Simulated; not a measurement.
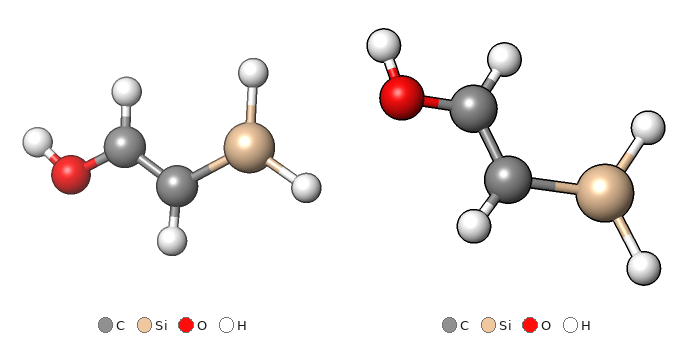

The same structure drawn twice, from different directions.

State: charge +1, singlet. The computed structure is the end point of a PBE0-D4/def2-TZVP optimisation. No frequency run is at hand to confirm it as a minimum.

**Which formula does it have?**

C2H5OSi(+), 9 atoms: 2 carbon, 5 hydrogen, 1 oxygen and 1 silicon.

**What is the point group of this geometry?**

Cs.

The PBE0-D4/def2-TZVP run behind this (9 atoms in its input) took 21 s (wall time) on 2 threads of Arm Neoverse V2. The host was shared, so the time is rough. The program was a development build.
